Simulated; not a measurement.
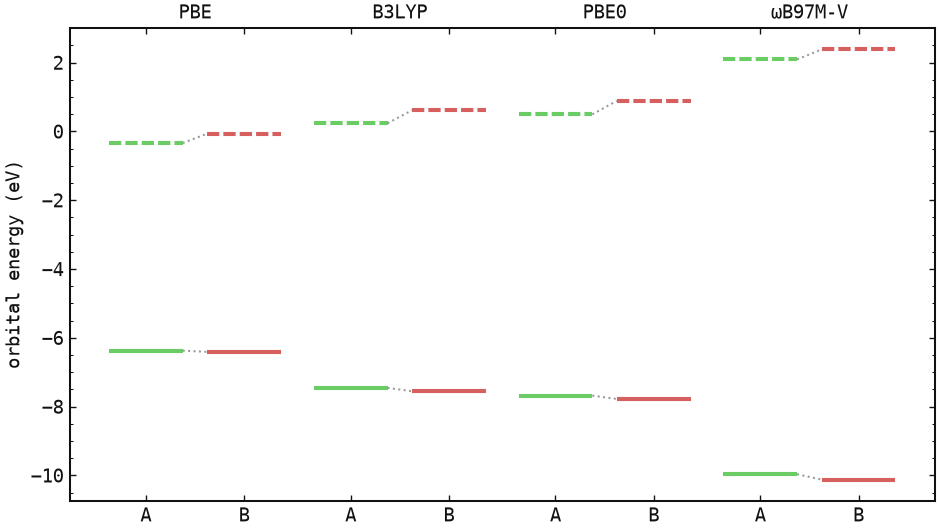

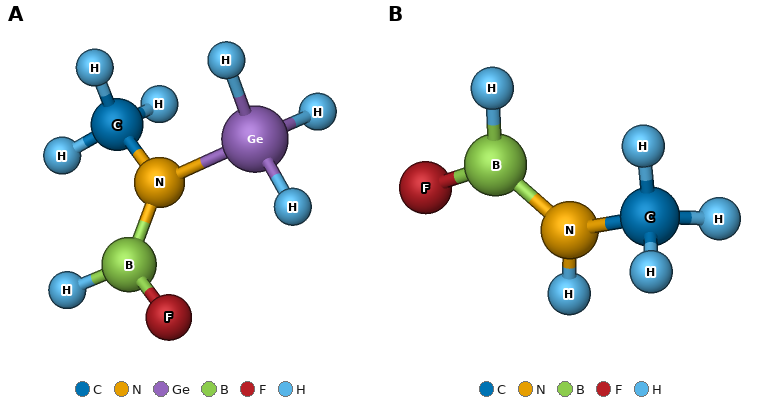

One change: A, CH₇BFGeN (SMILES C[N]([GeH3])BF), becomes B, CH₅BFN (SMILES CNBF). GeH₃ on N is replaced by H. HOMO (solid) and LUMO (dashed) computed in def2-TZVPP at PBE0-D4/def2-TZVP geometries, both minima by their frequencies, gas phase. Empty levels above zero depend strongly on the basis.

> What does the change do to HOMO and LUMO?

PBE: the HOMO falls by 0.03 eV, the LUMO rises by 0.27 eV, and the separation goes from 6.04 to 6.35 eV. B3LYP: the HOMO falls by 0.10 eV, the LUMO rises by 0.38 eV, and the separation goes from 7.69 to 8.17 eV. PBE0: the HOMO falls by 0.10 eV, the LUMO rises by 0.39 eV, and the separation goes from 8.18 to 8.67 eV. ωB97M-V: the HOMO falls by 0.16 eV, the LUMO rises by 0.29 eV, and the separation goes from 12.06 to 12.51 eV.

> Do the functionals agree on the effect?

They agree on the direction for both levels; the HOMO shift lies between −0.16 and −0.03 eV and the LUMO shift between 0.27 and 0.39 eV, while the separations themselves differ by up to 6.2 eV between functionals.

Known limits of this run: one conformer of each flexible molecule.
